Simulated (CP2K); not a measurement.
**CHF3O3S (SMILES O=S(=O)(O)C(F)(F)F) at AM1**

What is the vertical ionisation energy of CHF3O3S at AM1? 

The results are computed with CP2K 2026.2.

4 further runs of the same task are left out: 4 set aside as unsound or not needed.

### 1 Starting point

CHF3O3S: 9 atoms, total charge 0, spin state singlet. As SMILES, `O=S(=O)(O)C(F)(F)F`. The shape is that of a PBE0-D4/def2-TZVP optimisation. This is one conformer, not always the lowest.

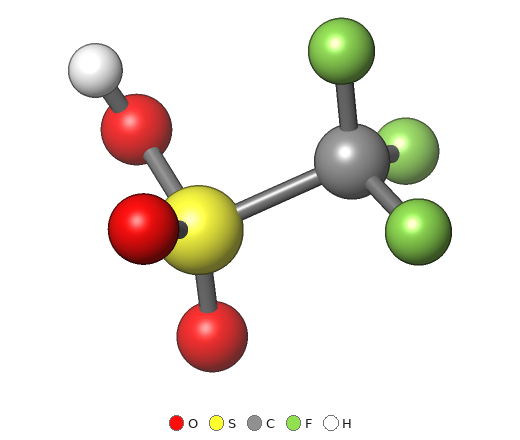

The structure, seen from a chosen angle (oxygen red, sulfur yellow, carbon grey, fluorine green, hydrogen white).

### 2 The energy at AM1

File calc.inp:

```
&GLOBAL
 PROJECT_NAME calc
 RUN_TYPE ENERGY
 PRINT_LEVEL MEDIUM
&END GLOBAL

&FORCE_EVAL
 METHOD QUICKSTEP
 &DFT
  CHARGE 0
  MULTIPLICITY 1
  &QS
   METHOD AM1
   EPS_DEFAULT 1.0E-10
   &SE
    &COULOMB
     CUTOFF [angstrom] 50
     RC_RANGE [angstrom] 0
    &END COULOMB
    &EXCHANGE
     CUTOFF [angstrom] 50
     RC_RANGE [angstrom] 0
    &END EXCHANGE
   &END SE
  &END QS
  # isolated system
  &POISSON
   PERIODIC NONE
   POISSON_SOLVER ANALYTIC
  &END POISSON
  &SCF
   SCF_GUESS ATOMIC
   EPS_SCF 1.0E-06
   MAX_SCF 80
   ADDED_MOS 2
   &DIAGONALIZATION
    ALGORITHM STANDARD
   &END DIAGONALIZATION
   &MIXING
    METHOD DIRECT_P_MIXING
    ALPHA 0.4
   &END MIXING
  &END SCF
  # extra output
  &PRINT
   &MOMENTS
    PERIODIC F
    REFERENCE COM
    MAX_MOMENT 1
   &END MOMENTS
   &MO ON
    ENERGIES T
    OCCUPATION_NUMBERS T
    NDIGITS 6
    &EACH
     QS_SCF 0
    &END EACH
    ADD_LAST NUMERIC
   &END MO
   &HIRSHFELD OFF
   &END HIRSHFELD
  &END PRINT
 &END DFT
 # atoms, cell and kinds
 &SUBSYS
  # vacuum box
  &CELL
   ABC [angstrom] 10.6 11.6 11.5
   PERIODIC NONE
  &END CELL
  &COORD
   O      1.462890    -0.581870     0.985740
   S      0.298500    -0.778940     0.194370
   O      0.144480    -1.837650    -0.729970
   O     -0.972740    -0.777950     1.128120
   C      0.003130     0.796730    -0.725230
   F     -0.076560     1.801740     0.138180
   F      1.014380     1.004120    -1.547510
   F     -1.120920     0.723830    -1.412290
   H     -0.753170    -0.350000     1.968590
  &END COORD
  &TOPOLOGY
   &CENTER_COORDINATES
   &END CENTER_COORDINATES
  &END TOPOLOGY
 &END SUBSYS
&END FORCE_EVAL
```

On the command line:

```bash
OMP_NUM_THREADS=1 cp2k.psmp -i calc.inp > calc.out 2>&1
```

Standard output:

```text
CP2K| version string:                                       CP2K version 2026.2
[...]
 GLOBAL| Method name                                                        CP2K
[...]
 GLOBAL| Run type                                                         ENERGY
[...]
                             - Atoms:                                          9
[...]
                             - Spherical basis functions:                     33
[...]
 Number of electrons:                                                         50
[...]
     1 P_Mix/Diag. 0.40E+00    0.0     0.72032526       -92.6762255772 -9.27E+01
[...]
    19 DIIS/Diag.  0.83E-07    0.0     0.00000019      -101.1473802290 -2.73E-12
  *** SCF run converged in    19 steps ***
  Core-core repulsion energy [eV]:                           6218.63172706333808
  Core Hamiltonian energy [eV]:                             -4629.31597715278258
  Two-electron integral energy [eV]:                        -8683.35187881373531
  Electronic energy [eV]:                                   -8970.99191655965114
  Total energy [eV]:                                        -2752.36018949631216
  Atomic reference energy [eV]:                              2741.86955789161448
  Heat of formation [kcal/mol]:                              -241.91973107422496
[...]
 SE_DIPOLE| Moment [Debye]          0.71261268      -0.16823976      -2.51318843
 SE_DIPOLE| Derivative [a.u.]       0.00000000       0.00000000       0.00000000
 ENERGY| Total FORCE_EVAL ( QS ) energy [hartree]           -101.147380228997804
[...]
```

It took 1.4 s on 1 thread of Intel Xeon at 2.70GHz, shared host; peak memory 0.33 GiB.

### 3 The doublet cation

File gas.inp:

```
&GLOBAL
 PROJECT gas
 RUN_TYPE ENERGY
 PRINT_LEVEL MEDIUM
&END GLOBAL
&FORCE_EVAL
 METHOD Quickstep
 &DFT
  CHARGE 1
  MULTIPLICITY 2
  LSD T
  &QS
   METHOD AM1
   EPS_DEFAULT 1.0E-10
   &SE
    &COULOMB
     CUTOFF [angstrom] 50
     RC_RANGE [angstrom] 0
    &END COULOMB
    &EXCHANGE
     CUTOFF [angstrom] 50
     RC_RANGE [angstrom] 0
    &END EXCHANGE
   &END SE
  &END QS
  &POISSON
   PERIODIC NONE
   POISSON_SOLVER ANALYTIC
  &END POISSON
  &SCF
   SCF_GUESS ATOMIC
   EPS_SCF 1.0E-06
   MAX_SCF 80
   ADDED_MOS 2
   &DIAGONALIZATION
    ALGORITHM STANDARD
   &END DIAGONALIZATION
   &MIXING
    METHOD DIRECT_P_MIXING
    ALPHA 0.4
   &END MIXING
  &END SCF
  &PRINT
   &MOMENTS
    PERIODIC F
    REFERENCE COM
    MAX_MOMENT 1
   &END MOMENTS
   &MO ON
    ENERGIES T
    OCCUPATION_NUMBERS T
    NDIGITS 6
    &EACH
     QS_SCF 0
    &END EACH
    ADD_LAST NUMERIC
   &END MO
   &HIRSHFELD OFF
   &END HIRSHFELD
  &END PRINT
 &END DFT
 &SUBSYS
  &CELL
   ABC 10.6 11.6 11.5
   PERIODIC NONE
  &END CELL
  &COORD
   O      1.462890    -0.581870     0.985740
   S      0.298500    -0.778940     0.194370
   O      0.144480    -1.837650    -0.729970
   O     -0.972740    -0.777950     1.128120
   C      0.003130     0.796730    -0.725230
   F     -0.076560     1.801740     0.138180
   F      1.014380     1.004120    -1.547510
   F     -1.120920     0.723830    -1.412290
   H     -0.753170    -0.350000     1.968590
  &END COORD
  &TOPOLOGY
   &CENTER_COORDINATES
   &END CENTER_COORDINATES
  &END TOPOLOGY
 &END SUBSYS
&END FORCE_EVAL
```

On the command line:

```bash
OMP_NUM_THREADS=1 cp2k.psmp gas.inp > gas.out
```

Standard output:

```text
CP2K| version string:                                       CP2K version 2026.2
[...]
 GLOBAL| Method name                                                        CP2K
[...]
 GLOBAL| Run type                                                         ENERGY
[...]
                             - Atoms:                                          9
[...]
                             - Spherical basis functions:                     33
[...]
 Number of electrons:                                                         25
[...]
     1 P_Mix/Diag. 0.40E+00    0.0     0.33736984       -91.9479316787 -9.19E+01
[...]
    28 DIIS/Diag.  0.11E-06    0.0     0.00000070      -100.7139943902 -4.41E-12
  *** SCF run converged in    28 steps ***
  Core-core repulsion energy [eV]:                           6218.63172706333808
  Core Hamiltonian energy [eV]:                             -4544.81776379814710
  Two-electron integral energy [eV]:                        -8828.76224869045654
  Electronic energy [eV]:                                   -8959.19888814337537
  Total energy [eV]:                                        -2740.56716108003729
  Atomic reference energy [eV]:                              2741.86955789161448
  Heat of formation [kcal/mol]:                                30.03398634906658
[...]
 SE_DIPOLE| Moment [Debye]          0.60562380      -1.11393057      -1.70357260
 SE_DIPOLE| Derivative [a.u.]       0.00000000       0.00000000       0.00000000
 ENERGY| Total FORCE_EVAL ( QS ) energy [hartree]           -100.713994390245858
[...]
```

It took 2.1 s on 1 thread of Intel Xeon at 2.70GHz, shared host; peak memory 0.33 GiB.

### 4 Summary of results

Level: AM1.

| quantity | value |
| --- | --- |
| singlet CHF3O3S: total energy | -101.14738 Eh |
| singlet CHF3O3S: dipole moment | 2.62 D |
| singlet CHF3O3S: HOMO energy | -12.27 eV |
| singlet CHF3O3S: LUMO energy | -2.44 eV |
| singlet CHF3O3S: HOMO–LUMO gap | 9.83 eV |
| singlet CHF3O3S: heat of formation | -241.9 kcal/mol |
| doublet cation: total energy | -100.71399 Eh |
| doublet cation: HOMO energy (highest over α and β) | -19.69 eV |
| doublet cation: LUMO energy (lowest over α and β) | -11.33 eV |
| doublet cation: heat of formation | 30.0 kcal/mol |
| vertical ionisation energy (to the doublet cation) | 11.793 eV |

In words: Removing an electron at fixed nuclei costs 11.79 eV (272 kcal/mol).
